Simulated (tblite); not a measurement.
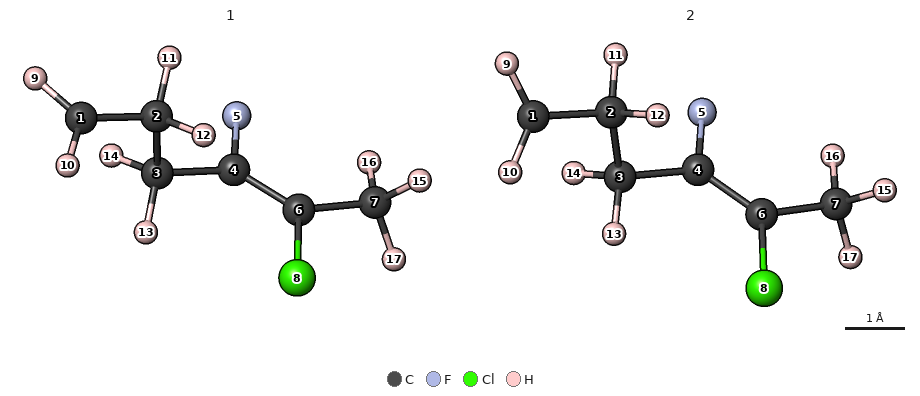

Two geometries of C$_{6}$H$_{9}$ClF (multiplicity 2), drawn at one scale. One is the start of a relaxation, the other its converged end. The picture is a ball-and-stick view, seen at a tilt.

Level of theory: tblite, GFN2-xTB geometry optimisation, gas phase. 

Which geometry has the lower energy?

Structure 1 is the relaxed one. Over 114 geometry steps the energy falls by 0.115 eV. The largest move after the best rigid fit is that of H9, 0.65 Å. Largest moves by element: H 0.65 Å, Cl 0.24 Å, F 0.17 Å, C 0.16 Å. Near-neighbour distances that change, for instance: C1–C2 1.505 → 1.465 Å, C2–C3 1.528 → 1.567 Å, C3–C4 1.512 → 1.485 Å, C7–H16 1.111 → 1.087 Å. Bond angles that change, for instance: C3–C2–H12 111.0° → 106.8°, C4–C6–Cl8 121.7° → 118.5°, H13–C3–H14 106.1° → 109.3°. Among other motions, groups turn about C1–C2 by about 50°.

Run time: the GFN2-xTB geometry optimisation behind this (17 atoms in its input) needed 0.78 s on one thread of Arm Neoverse V1, with a peak memory of 0.18 GiB. The host was shared with other jobs, which can slow a run.
